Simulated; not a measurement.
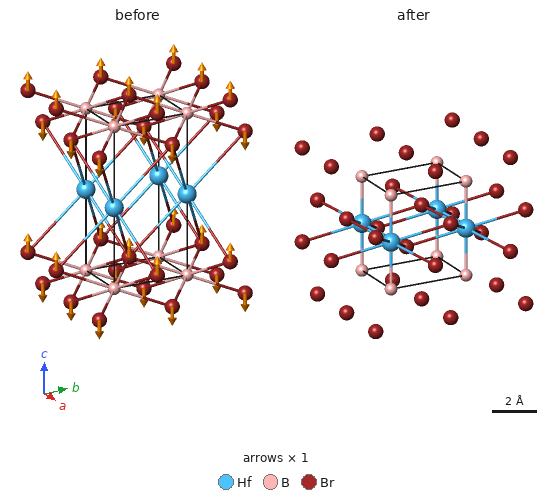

The structure of solid HfBBr₂ (a generated structure, set up in P-3m1) (coarse preliminary run) before (left) and after (right) a relaxation, at one scale. The orange arrows give the displacements (the part carried along by the change of the cell is left out), at their true length.

Style: ball-and-stick. Shown: the cell of the calculation, slightly off an axis.

The calculation used an electronic-structure code, DFT PBE, scalar-relativistic, plane waves, PAW.

Input file:
```yaml
crystal:
  lattice:
    - [4.81970129, 0.0, 0.0]
    - [-2.40985064, 4.17398376, 0.0]
    - [0.0, 0.0, 7.59900693]
  atoms:
    - { symbol: Hf, position: [0.0, 0.0, 0.5] }
    - { symbol: B, position: [0.0, 0.0, 0.0] }
    - { symbol: Br, position: [0.33333333, 0.66666667, 0.87059827] }
    - { symbol: Br, position: [0.66666667, 0.33333333, 0.12940173] }
basis:
  ecutwfc: 420
kpoints:
  mp_grid: { grid: [6, 6, 2] }
hamiltonian:
  xc: pbe
scf:
  occupations: { method: gaussian, width: 0.1 }
  lower_state_search: "off"
output:
  forces: true
  stress: true
  eigenvalues: true
relax:
  adjacent_minimum: "off"
  f_tol: 0.04
  max_steps: 70
  cell: { stress_tol: 0.4 }
```

Command:
```bash
dft run input.yaml --threads 1 --pin off --max-ram 2048MiB --backend cpu --events-out ev --progress --plain --runs-dir out
```

**Describe what moved and what it gained.**

Over 12 accepted moves (13 points after the start) the energy falls by 1850 meV per atom. Largest force component: 1.1 eV/Å at the start, 0.0037 eV/Å at the end. The pressure goes from −5.48 to 0.09 GPa. At 1 point the geometry stayed and the basis and grid were re-selected for the new cell (energy shift of 0.5 meV per atom at most each time). The largest moves relative to the cell, 0.91 Å, are those of Br3 and Br4. Br3 goes along −c. Hf and B stay in place. The drawn cell changes as follows: a = b 4.820 → 4.959 Å (+2.9 %), c 7.599 → 4.407 Å (−42.0 %); the volume changes by −38.6 %. Among the contacts that change: Br3–Br4 6.282 → 3.207 Å, Hf1–B2 3.800 → 2.204 Å, Hf1–Br3 3.959 → 2.953 Å, B2–Br3 2.951 → 3.223 Å. New near contacts form: Hf1–B2 (3.80 → 2.20 Å). The space group stays P-3m1 (No. 164). Cost: 31 s on 1 thread of Intel(R) Xeon(R) 6975P-C (Granite Rapids), on a shared host, peak memory 0.5 GiB.

Limits of the set-up: the k-point mesh may be coarse for a cell with partly filled bands.
